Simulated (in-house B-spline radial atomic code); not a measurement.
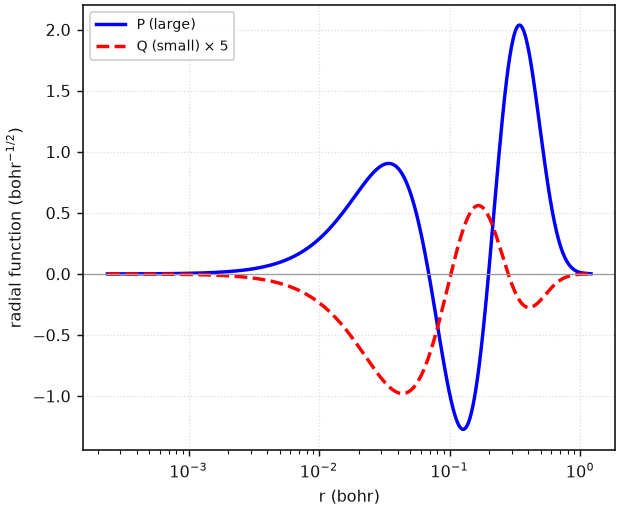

The polonium ion Po⁵⁰⁺; electrons: 1s1 2s2 2p6 3s2 3p6 3d10 4s2 4p5 (open shells shared over both j by 2j + 1). Method: Dirac-Hartree-Fock, average of configuration, Fermi nucleus, basis-set limit; computed with an in-house B-spline radial code.

The plot shows the large and small radial components of one occupied spinor.

Question: Which spinor (n, l, j) is it?

Answer: It is 4p3/2. The spinor has κ = −2: the large component has l = 1 and 2 radial nodes (r = 0.0691 and 0.198 bohr), the small one has l = 2. The small component carries 0.34 % of the norm; ⟨r⟩ = 0.346 bohr and the eigenvalue is −2910 eV. The nodes of P give n − l − 1 and its extent picks the shell; Q has as many nodes as P for κ < 0 and one more for κ > 0.

The calculation behind this took 0.41 s of wall time on one thread (processor not recorded).
